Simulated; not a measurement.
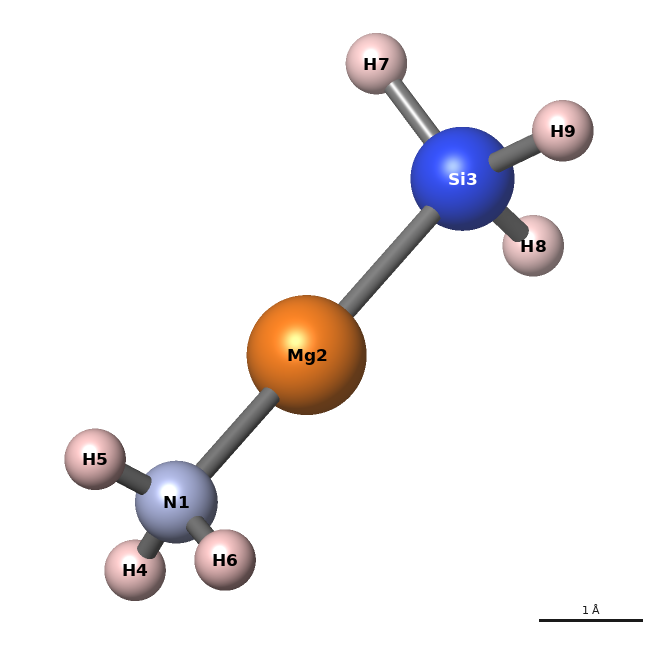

Numbered structure. The species has charge +1 and is a spin singlet. Computed geometry: PBE0-D4/def2-TZVP optimisation. No frequency run is at hand to confirm it as a minimum.

List the bonds and their lengths.

```
   bond  length (Å)
 N1–Mg2       2.135
  N1–H4       1.020
  N1–H5       1.020
  N1–H6       1.020
Mg2–Si3       2.555
 Si3–H7       1.484
 Si3–H8       1.484
 Si3–H9       1.484
```

The PBE0-D4/def2-TZVP run behind this (9 atoms in its input) took 11 s on 2 threads of Arm Neoverse V2. The host was shared, and the program was a development build.
